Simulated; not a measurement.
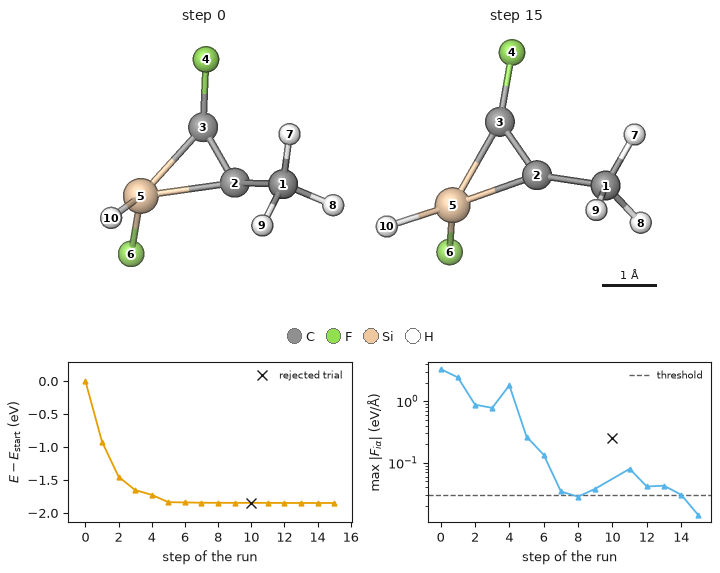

First and last geometry of a relaxation of C₃H₄F₂Si (coarse preliminary run), with the history of the run. The picture is a ball-and-stick view, seen at a tilt.

The start comes from a force field.

Computed with RKS PBE-D4/def2-SVP.

Input file:
```yaml
crystal:
  periodic: [false, false, false]
  atoms:
    - {symbol: C, position_ang: [-0.444600, -0.992500, 0.892600]}
    - {symbol: C, position_ang: [-0.447200, -0.073200, -0.294900]}
    - {symbol: C, position_ang: [0.271400, -0.159500, -1.396600]}
    - {symbol: F, position_ang: [1.287700, -1.123800, -1.528400]}
    - {symbol: Si, position_ang: [0.407100, 1.453800, -0.693500]}
    - {symbol: F, position_ang: [-0.700900, 2.520600, -1.159100]}
    - {symbol: H, position_ang: [0.257000, -1.765300, 0.818200]}
    - {symbol: H, position_ang: [-1.451500, -1.373200, 0.966200]}
    - {symbol: H, position_ang: [-0.284900, -0.376300, 1.844900]}
    - {symbol: H, position_ang: [1.189100, 1.838300, 0.553500]}
basis:
  gaussian: {orbitals: def2-SVP}
hamiltonian: {xc: pbe, dispersion: d4}
relax: {f_tol: 0.03, max_steps: 200}
```

Launched with:
```bash
dft run in.yaml --threads 4 --pin off --events-out ev --progress --plain --max-ram 10444MiB
```

What do the curves and the structures tell?

Answer. It converged. Over 14 accepted moves (15 points after the start) the energy falls by 1.846 eV. Largest force component: 3.3 eV/Å at the start, 0.014 eV/Å at the end. The line search rejected the trial step at point 10 of the run, counted from 0. The forces were under the threshold at step 8 (counted from 0), but the run went on from there. H10 moves most after the best rigid fit: 0.91 Å. By element the largest moves are H 0.91 Å, C 0.59 Å, F 0.34 Å, Si 0.18 Å. Some distances before and after: C3–F4 1.407 → 1.334 Å, C1–H7 1.046 → 1.109 Å, C2–Si5 1.795 → 1.836 Å, C2–C3 1.318 → 1.360 Å. Among the angles between lasting bonds that change: F4–C3–Si5 127.5° → 156.8°, C1–C2–Si5 134.1° → 154.4°, C2–Si5–H10 106.1° → 126.3°. Cost: 13 s on 4 threads of Intel Xeon Platinum 8375C @ 2.90GHz, on a shared host.
